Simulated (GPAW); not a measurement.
# Polarising honeycomb SnTe monolayer with a field along the normal

The dipole of the cell at several fields, atoms fixed. What does the strongest field give, and what length does the slope stand for?

Set-up. GPAW 26.7.0, plane waves (400 eV), PAW setups, PBE, 9×9 mesh, a dipole layer in the vacuum; geometry relaxed without an applied field with GPAW. The cell's area is 15.10 Å², and e/ε0 = 180.95 V Å.

The runs, one held back:

```
field (V/Å)  dipole (e Å)
       −0.2       −0.0308
       −0.1        0.0069
      −0.05        0.0258
       0.05        0.0634
        0.1        0.0821
        0.2        0.1196
        0.3             ?
```

To predict: What is the dipole at 0.3 V/Å?

**Working.** A line through the 6 points has the slope α = 0.376 e Å per V/Å and the intercept p₀ = 0.0445 e Å (r.m.s. residual 8.2e−05). At 0.3 V/Å it gives p = 0.0445 + 0.376 × 0.3 = 0.1573 e Å; the run gives 0.1571 e Å, so the response stays linear to 0.2 % of the induced part. Dividing by ε0 and the area: α/(ε0 A) = 0.376 × 180.95 / 15.10 = 4.51 Å, against 1.69 Å between the outer nuclei. For a gapped layer this length is t(1 − 1/ε), so it fixes ε only once a thickness t is chosen.

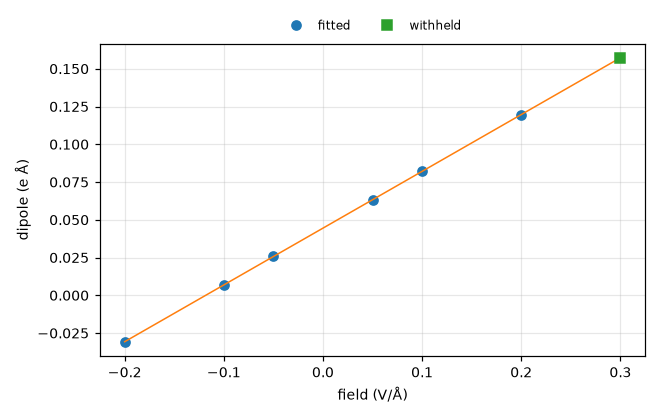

The line and the withheld run.

**Limits.** This is the electronic response alone; ions that move would add to it in polar layers. No run was spin-polarised, so magnetic states weren't tested. Spin-orbit coupling is left out, which matters for the heavier atoms here. Layers with unlike faces were relaxed with their cell in a fully periodic cell without the dipole layer, so their atoms felt a small spurious field.

Measured cost of this study's runs, whether or not they are used above (GPAW, PBE, SnTe, 2 atoms, k-mesh 9×9), all on 1 thread of Arm Neoverse V2, shared host:

| run | cutoff | runs | wall time |
| --- | --- | --- | --- |
| relaxation | 600 eV | 1 | 65 s |
| whole script | 400 eV | 8 | 13 to 55 s each |

[Logs are printed without paths, hosts, clocks, repeated set-up lines and the standing remarks that a program may print on its own settings, such as how far it seeks lower states.]
